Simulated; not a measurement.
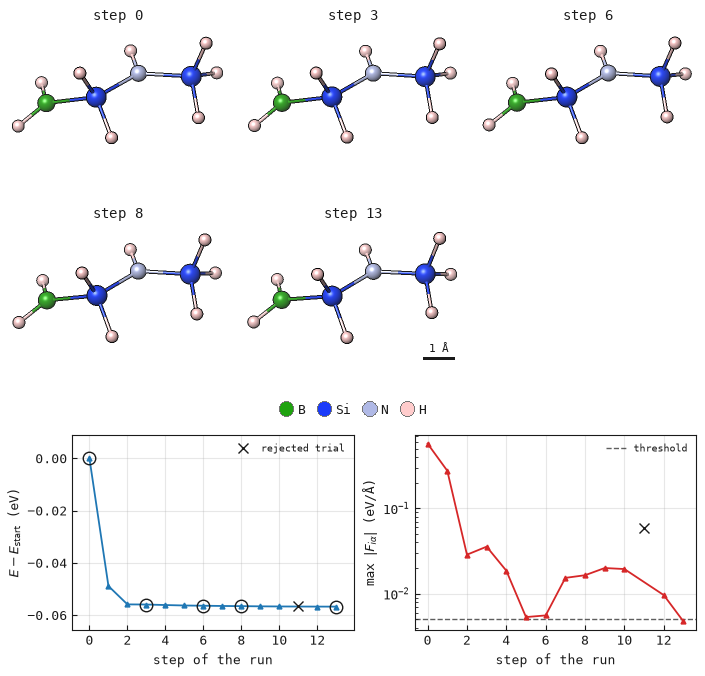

Frames of a relaxation of BSi2NH8, marked on the history of the run. A ball-and-stick model, seen from a free direction.

The start comes from PBE-D4/def2-SVP.

Computed with RKS PBE0-D4/def2-TZVP. (force threshold 0.005 eV/Å; at most 150 steps)

Question: What happens along the run?

Answer: After 12 accepted moves (13 points after the start) the energy has fallen by 0.057 eV. The largest force component goes from 0.58 to 0.0047 eV/Å. The line search rejected the trial step at point 11 of the run, counted from 0. An H atom moves most after the best rigid fit: 0.17 Å. Largest moves by element: H 0.17 Å, Si 0.05 Å, B 0.04 Å, N 0.02 Å. Near-neighbour distances that change, for instance: N–Si 1.753 → 1.725 Å, H–Si 1.525 → 1.502 Å, B–H 1.218 → 1.197 Å, H–Si 1.504 → 1.485 Å. From step 0 to 3: an H atom moves most (0.05 Å), energy −0.056 eV. From step 3 to 6: H atoms move most (0.03 Å), energy 0.000 eV. From step 6 to 8: an H atom moves most (0.06 Å), energy 0.000 eV. From step 8 to 13: an H atom moves most (0.07 Å), energy 0.000 eV.

```json
{"step": "0", "E − E(0), eV": "0.0000", "largest force component, eV/Å": "0.5762", "note": ""}
{"step": "1", "E − E(0), eV": "-0.0488", "largest force component, eV/Å": "0.2772", "note": ""}
{"step": "2", "E − E(0), eV": "-0.0558", "largest force component, eV/Å": "0.0287", "note": ""}
{"step": "3", "E − E(0), eV": "-0.0559", "largest force component, eV/Å": "0.0357", "note": ""}
{"step": "4", "E − E(0), eV": "-0.0561", "largest force component, eV/Å": "0.0186", "note": ""}
{"step": "5", "E − E(0), eV": "-0.0563", "largest force component, eV/Å": "0.0053", "note": ""}
{"step": "6", "E − E(0), eV": "-0.0564", "largest force component, eV/Å": "0.0056", "note": ""}
{"step": "7", "E − E(0), eV": "-0.0565", "largest force component, eV/Å": "0.0154", "note": ""}
{"step": "8", "E − E(0), eV": "-0.0565", "largest force component, eV/Å": "0.0165", "note": ""}
{"step": "9", "E − E(0), eV": "-0.0566", "largest force component, eV/Å": "0.0200", "note": ""}
{"step": "10", "E − E(0), eV": "-0.0566", "largest force component, eV/Å": "0.0195", "note": ""}
{"step": "11", "E − E(0), eV": "-0.0563", "largest force component, eV/Å": "0.0587", "note": "rejected"}
{"step": "12", "E − E(0), eV": "-0.0567", "largest force component, eV/Å": "0.0096", "note": ""}
{"step": "13", "E − E(0), eV": "-0.0567", "largest force component, eV/Å": "0.0047", "note": ""}
```

Run time: a run of the PBE0-D4/def2-TZVP relaxation behind this (12 atoms in its input) took 44 s on 4 threads of Arm Neoverse V1. Launch command: `dft run in.yaml --threads 4 --pin off --events-out ev --progress --plain --max-ram 10444MiB`. The host was shared, and the program was a development build.
